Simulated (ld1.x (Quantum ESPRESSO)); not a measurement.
# Pseudopotential generation for samarium: PAW, LDA (PW92), part 2 of 2

Aim: build the potential from the settings below, then test how well it stands in for the atom: other configurations, scattering, ghost states and the plane-wave cutoff that it needs.

ld1.x (Quantum ESPRESSO) 7.5; LDA (PW92), scalar-relativistic. Earlier steps stand in the parts before.

**3. Transferability test**

Sm.test.in reads:

```
 &input
   title='Sm', zed=62., rel=1, dft='PW', iswitch=2,
   config='[Xe] 4f6 5d0 6s2 6p0'
 /
 &test
   file_pseudo='Sm.UPF', nconf=10,
   configts(1)='4f6 5s2 5p6 5d0 6s2 6p0',
   configts(2)='4f6 5s2 5p6 5d0 6s1 6p0',
   configts(3)='4f6 5s2 5p6 5d0 6s0 6p0',
   configts(4)='4f5 5s2 5p6 5d0 6s0 6p0',
   configts(5)='4f6 5s2 5p6 5d0.5 6s1.5 6p0',
   configts(6)='4f6 5s1 5p6 5d0 6s2 6p0',
   configts(7)='4f6 5s2 5p6 5d0 6s0 6p2',
   configts(8)='4f6 5s2 5p6 5d0 6s1.5 6p0',
   configts(9)='4f6 5s2 5p6 5d0 6s2 6p0', lsdts(9)=1,
   configts(10)='4f6 5s2 5p6 5d0 6s1 6p0', lsdts(10)=1
 /
```

Launch:

```
$ ld1.x < Sm.test.in > Sm.test.out
```

Sm.test.out, the pseudopotential blocks, each with the warnings that came before it:

```text
     ---------------------- Testing the pseudopotential ----------------------

     Sm
     scalar relativistic calculation

     atomic number is 62.00   valence charge is 16.00
     dft =SLA  PW   NOGX NOGC   lsd =0 sic =0 latt =0  beta=0.20 tr2=1.0E-14
     mesh =1259 r(mesh) =  99.27220 xmin = -7.00 dx = 0.01250

     n l     nl             e AE (Ry)        e PS (Ry)    De AE-PS (Ry)
     4 3     4F   1( 6.00)       -0.19604       -0.19608        0.00004
     1 0     5S   1( 2.00)       -3.18934       -3.18937        0.00003
     2 1     5P   1( 6.00)       -1.71424       -1.71427        0.00003
     3 2     5D   1( 0.00)       -0.13471       -0.13473        0.00002
     2 0     6S   1( 2.00)       -0.27352       -0.27354        0.00002
     3 1     6P   1( 0.00)       -0.09224       -0.09226        0.00002

     eps = 2.7E-15  iter = 10

     Etot =  -20839.994721 Ry,  -10419.997360 Ha, -283542.572858 eV
     Etotps =  -589.389232 Ry,    -294.694616 Ha,   -8019.049018 eV

     Ekin =     317.245003 Ry,     158.622501 Ha,    4316.338152 eV
     Encl =    -599.632090 Ry,    -299.816045 Ha,   -8158.410203 eV
     Ehrt =     149.021788 Ry,      74.510894 Ha,    2027.544712 eV
     Ecxc =    -456.023932 Ry,    -228.011966 Ha,   -6204.521679 eV
     (Ecc =      -5.809162 Ry,      -2.904581 Ha,     -79.037670 eV)

     ---------------------- End of pseudopotential test ----------------------

     ---------------------- Testing the pseudopotential ----------------------

     Sm
     [...]
     n l     nl             e AE (Ry)        e PS (Ry)    De AE-PS (Ry)
     4 3     4F   1( 6.00)       -0.64991       -0.64973       -0.00018
     1 0     5S   1( 2.00)       -3.64799       -3.64864        0.00065
     2 1     5P   1( 6.00)       -2.17118       -2.17169        0.00051
     3 2     5D   1( 0.00)       -0.54655       -0.54672        0.00017
     2 0     6S   1( 1.00)       -0.63774       -0.63778        0.00004
     3 1     6P   1( 0.00)       -0.40041       -0.40094        0.00053

     eps = 6.1E-16  iter = 18

     Etot =  -20839.543001 Ry,  -10419.771500 Ha, -283536.426893 eV
     Etotps =  -588.937320 Ry,    -294.468660 Ha,   -8012.900449 eV
     dEtot_ae =       0.451720 Ry
     dEtot_ps =       0.451911 Ry,   Delta E=      -0.000191 Ry

     [...]
     ---------------------- End of pseudopotential test ----------------------

     ---------------------- Testing the pseudopotential ----------------------

     Sm
     [...]
     n l     nl             e AE (Ry)        e PS (Ry)    De AE-PS (Ry)
     4 3     4F   1( 6.00)       -1.17610       -1.17497       -0.00113
     1 0     5S   1( 2.00)       -4.18038       -4.18162        0.00124
     2 1     5P   1( 6.00)       -2.69903       -2.70006        0.00103
     3 2     5D   1( 0.00)       -1.01256       -1.01316        0.00060
     2 0     6S   1( 0.00)       -1.01339       -1.01338       -0.00001
     3 1     6P   1( 0.00)       -0.71104       -0.71981        0.00878  !

     eps = 3.9E-15  iter = 15

     Etot =  -20838.713284 Ry,  -10419.356642 Ha, -283525.138017 eV
     Etotps =  -588.107286 Ry,    -294.053643 Ha,   -8001.607250 eV
     dEtot_ae =       1.281437 Ry
     dEtot_ps =       1.281946 Ry,   Delta E=      -0.000509 Ry

     [...]
     ---------------------- End of pseudopotential test ----------------------

     BEWARE! Errors in PS-KS equations
     Warning: n=1, l=0 expected 0 nodes, found 1
     Warning: n=2, l=0 expected 1 nodes, found 2
     Warning: n=2, l=1 expected 0 nodes, found 1
     ---------------------- Testing the pseudopotential ----------------------

     Sm
     [...]
     n l     nl             e AE (Ry)        e PS (Ry)    De AE-PS (Ry)
     4 3     4F   1( 5.00)       -2.40753       -2.75724        0.34971  !
     1 0     5S   1( 2.00)       -5.24277       -5.24277        0.00000
     2 1     5P   1( 6.00)       -3.69006       -3.69006        0.00000
     3 2     5D   1( 0.00)       -1.80996       -1.80996        0.00000
     2 0     6S   1( 0.00)       -1.61237       -1.61237        0.00000
     3 1     6P   1( 0.00)       -1.22549       -1.22549        0.00000

     eps = 1.6E-23  iter =  4

     Etot =  -20836.937715 Ry,  -10418.468857 Ha, -283500.980170 eV
     Etotps =  -471.558595 Ry,    -235.779297 Ha,   -6415.881532 eV
     dEtot_ae =       3.057006 Ry
     dEtot_ps =     117.830637 Ry,   Delta E=    -114.773631 Ry

     [...]
     ---------------------- End of pseudopotential test ----------------------

     ---------------------- Testing the pseudopotential ----------------------

     Sm
     [...]
     n l     nl             e AE (Ry)        e PS (Ry)    De AE-PS (Ry)
     4 3     4F   1( 6.00)       -0.15303       -0.15344        0.00041
     1 0     5S   1( 2.00)       -3.14286       -3.14278       -0.00008
     2 1     5P   1( 6.00)       -1.67039       -1.67035       -0.00004
     3 2     5D   1( 0.50)       -0.11026       -0.11031        0.00005
     2 0     6S   1( 1.50)       -0.25883       -0.25887        0.00004
     3 1     6P   1( 0.00)       -0.08571       -0.08581        0.00010

     eps = 2.1E-15  iter = 16

     Etot =  -20839.922787 Ry,  -10419.961393 Ha, -283541.594141 eV
     Etotps =  -589.317260 Ry,    -294.658630 Ha,   -8018.069795 eV
     dEtot_ae =       0.071934 Ry
     dEtot_ps =       0.071972 Ry,   Delta E=      -0.000037 Ry

     [...]
     ---------------------- End of pseudopotential test ----------------------

     BEWARE! Errors in PS-KS equations
     ---------------------- Testing the pseudopotential ----------------------

     Sm
     [...]
     n l     nl             e AE (Ry)        e PS (Ry)    De AE-PS (Ry)
     4 3     4F   1( 6.00)       -1.05630       -1.20453        0.14823  !
     1 0     5S   1( 1.00)       -4.02504       -4.02504        0.00000
     2 1     5P   1( 6.00)       -2.50670       -2.50670        0.00000
     3 2     5D   1( 0.00)       -0.74888       -0.74888        0.00000
     2 0     6S   1( 2.00)       -0.74574       -0.25991       -0.48583  !
     3 1     6P   1( 0.00)       -0.47050       -0.47050        0.00000

     eps = 1.9E-15  iter =  9

     Etot =  -20836.401243 Ry,  -10418.200621 Ha, -283493.681096 eV
     Etotps =  -451.958690 Ry,    -225.979345 Ha,   -6149.211235 eV
     dEtot_ae =       3.593478 Ry
     dEtot_ps =     137.430542 Ry,   Delta E=    -133.837064 Ry

     [...]
     ---------------------- End of pseudopotential test ----------------------

     ---------------------- Testing the pseudopotential ----------------------

     Sm
     [...]
     n l     nl             e AE (Ry)        e PS (Ry)    De AE-PS (Ry)
     4 3     4F   1( 6.00)       -0.37732       -0.33103       -0.04629  !
     1 0     5S   1( 2.00)       -3.37656       -3.33033       -0.04624  !
     2 1     5P   1( 6.00)       -1.89860       -1.86042       -0.03818  !
     3 2     5D   1( 0.00)       -0.27311       -0.25559       -0.01753  !
     2 0     6S   1( 0.00)       -0.37401       -0.36425       -0.00976  !
     3 1     6P   1( 2.00)       -0.16888       -0.16840       -0.00048

     eps = 6.3E-15  iter = 20

     Etot =  -20839.608951 Ry,  -10419.804476 Ha, -283537.324197 eV
     Etotps =  -589.008415 Ry,    -294.504208 Ha,   -8013.867747 eV
     dEtot_ae =       0.385769 Ry
     dEtot_ps =       0.380816 Ry,   Delta E=       0.004953 Ry

     [...]
     ---------------------- End of pseudopotential test ----------------------

     ---------------------- Testing the pseudopotential ----------------------

     Sm
     [...]
     n l     nl             e AE (Ry)        e PS (Ry)    De AE-PS (Ry)
     4 3     4F   1( 6.00)       -0.41240       -0.41235       -0.00004
     1 0     5S   1( 2.00)       -3.40796       -3.40827        0.00031
     2 1     5P   1( 6.00)       -1.93230       -1.93254        0.00024
     3 2     5D   1( 0.00)       -0.33148       -0.33154        0.00006
     2 0     6S   1( 1.50)       -0.45001       -0.45004        0.00002
     3 1     6P   1( 0.00)       -0.24012       -0.24016        0.00004

     eps = 7.6E-15  iter = 14

     Etot =  -20839.814465 Ry,  -10419.907232 Ha, -283540.120350 eV
     Etotps =  -589.208896 Ry,    -294.604448 Ha,   -8016.595429 eV
     dEtot_ae =       0.180256 Ry
     dEtot_ps =       0.180335 Ry,   Delta E=      -0.000079 Ry

     [...]
     ---------------------- End of pseudopotential test ----------------------

     ---------------------- Testing the pseudopotential ----------------------

     Sm
     [...]
     n l     nl             e AE (Ry)        e PS (Ry)    De AE-PS (Ry)
     4 3     4F   1( 6.00)       -0.27991       -0.27583       -0.00408
     1 0     5S   1( 1.00)       -3.25288       -3.25325        0.00037
     2 1     5P   1( 3.00)       -1.76350       -1.76407        0.00058
     3 2     5D   1( 0.00)       -0.15078       -0.15132        0.00054
     2 0     6S   1( 1.00)       -0.28025       -0.28052        0.00026
     3 1     6P   1( 0.00)       -0.09521       -0.09539        0.00017
     4 3     4F   2( 0.00)       -0.00373       -0.00112       -0.00261
     1 0     5S   2( 1.00)       -3.06394       -3.06461        0.00067
     2 1     5P   2( 3.00)       -1.62012       -1.62044        0.00032
     3 2     5D   2( 0.00)       -0.10895       -0.10871       -0.00024
     2 0     6S   2( 1.00)       -0.26252       -0.26232       -0.00020
     3 1     6P   2( 0.00)       -0.08830       -0.08964        0.00133

     eps = 2.9E-15  iter = 25

     Etot =  -20840.414682 Ry,  -10420.207341 Ha, -283548.286718 eV
     Etotps =  -589.807999 Ry,    -294.904000 Ha,   -8024.746639 eV
     dEtot_ae =      -0.419961 Ry
     dEtot_ps =      -0.418767 Ry,   Delta E=      -0.001194 Ry

     [...]
     ---------------------- End of pseudopotential test ----------------------

     ---------------------- Testing the pseudopotential ----------------------

     Sm
     [...]
     n l     nl             e AE (Ry)        e PS (Ry)    De AE-PS (Ry)
     4 3     4F   1( 6.00)       -0.73548       -0.73146       -0.00402
     1 0     5S   1( 1.00)       -3.71039       -3.71115        0.00076
     2 1     5P   1( 3.00)       -2.22020       -2.22103        0.00083
     3 2     5D   1( 0.00)       -0.57528       -0.57601        0.00074
     2 0     6S   1( 1.00)       -0.66294       -0.66322        0.00028
     3 1     6P   1( 0.00)       -0.41891       -0.42126        0.00234
     4 3     4F   2( 0.00)       -0.45177       -0.44845       -0.00332
     1 0     5S   2( 1.00)       -3.51664       -3.51787        0.00124
     2 1     5P   2( 3.00)       -2.06792       -2.06871        0.00078
     3 2     5D   2( 0.00)       -0.48758       -0.48669       -0.00090
     2 0     6S   2( 0.00)       -0.58637       -0.58590       -0.00047
     3 1     6P   2( 0.00)       -0.36005       -0.36000       -0.00006

     eps = 7.4E-15  iter = 22

     Etot =  -20839.989850 Ry,  -10419.994925 Ha, -283542.506584 eV
     Etotps =  -589.383350 Ry,    -294.691675 Ha,   -8018.968990 eV
     dEtot_ae =       0.004871 Ry
     dEtot_ps =       0.005882 Ry,   Delta E=      -0.001011 Ry

     [...]
     ---------------------- End of pseudopotential test ----------------------
```

2 tests gave no usable energy difference (4f5 5s2 5p6 5d0 6s0 6p0; 4f6 5s1 5p6 5d0 6s2 6p0).

Excitation and ionisation energies from 4f6 5s2 5p6 5d0 6s2 6p0, with the error of the potential. Spin-polarised rows fill open shells by Hund's rule and count from the unpolarised reference.

```tsv
valence configuration	charge	ΔE all-electron (eV)	error AE − PS (meV)
4f6 5s2 5p6 5d0 6s1 6p0	+1	6.146	-2.6
4f6 5s2 5p6 5d0 6s0 6p0	+2	17.435	-6.9
4f6 5s2 5p6 5d0.5 6s1.5 6p0	0	0.979	-0.5
4f6 5s2 5p6 5d0 6s0 6p2	0	5.249	+67
4f6 5s2 5p6 5d0 6s1.5 6p0	+0.5	2.453	-1.1
4f6 5s2 5p6 5d0 6s2 6p0 (spin-polarised)	0	-5.714	-16
4f6 5s2 5p6 5d0 6s1 6p0 (spin-polarised)	+1	0.066	-14
```

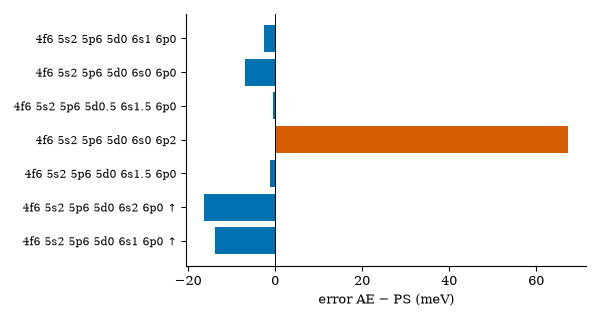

Error of the potential in each test configuration; ↑ marks spin-polarised tests.

**4. Does it scatter like the atom?**

Taken from the files of the generation run. The phase is arctan(r·u′/u) with u = r·R, unwrapped, with energies in Ry. A pole is an energy at which the radial function vanishes at the test radius. The pseudo phase is shifted by a multiple of π to meet the all-electron one at the reference energy. Levels narrower than the energy grid can be missing from the poles. Left out: s, p, where the overlap operator is not positive , so their phases aren't trusted. The last column is the largest difference on the grid between −1 and +1 Ry.

| channel | radius (bohr) | reference (Ry) | poles AE | poles PS | window around the reference with phases within 0.05 rad (Ry) | largest difference near zero (rad) |
| --- | --- | --- | --- | --- | --- | --- |
| d | 3.09 | -0.13 | 0.60 | 0.58 | below 2.0 | 0.009 |
| f | 3.09 | -0.20 | -0.16, 3.17 | -0.16, 3.18 | below 4.9 | 0.000 |

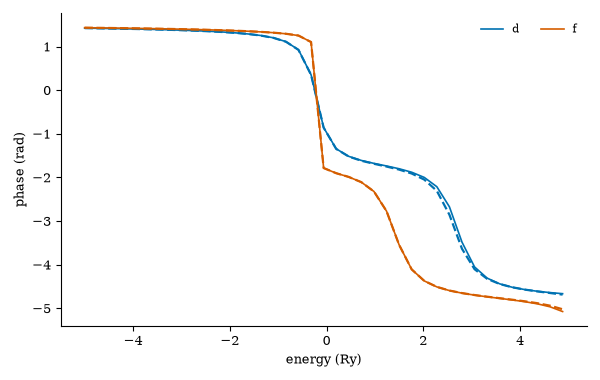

Phases by channel: all-electron solid, pseudo dashed.

**5. Plane-wave convergence, by spherical Bessel functions**

This step uses the generator's waves and projectors in a separate script. Basis: spherical Bessel functions vanishing at 20 bohr, q² up to the cutoff; potential fixed at the reference.

No cutoffs are read. The overlap operator is not positive in s, p (lowest eigenvalue -0.607), so the test is not defined there. The ghost test is not conclusive.

**6. Outcome**

This closing draws on all 2 parts.

| quantity | value |
| --- | --- |
| cutoffs | not determined |
| bound ghosts | not determined |
| largest test error (AE − PS), unpolarised tests | +67 meV, for 4f6 5s2 5p6 5d0 6s0 6p2 (2 tests unsolved) |
| largest phase difference near zero energy, channels read | 0.009 rad |
| lowest eigenvalue of the overlap (Bessel basis) | -0.607 (p) |

What this shows: The overlap operator is not positive definite in s, p, so a plane-wave run would break down once the basis is large enough. By total energies transferability is fair where solved: the largest error is 67 meV on 5.2 eV, for 4f6 5s2 5p6 5d0 6s0 6p2. Of the tests 2 gave no usable energy difference, which is a warning in itself. No cutoffs are read. Ghosts could not be judged. Near zero energy the phases of the channels with partial waves that could be evaluated agree within 0.009 rad. These are tests on the free atom; a crystal test is still owed.

Timing: the run behind this took 3.1 s of wall time on one thread of Arm Neoverse V2. The machine was shared, so the time is rough.
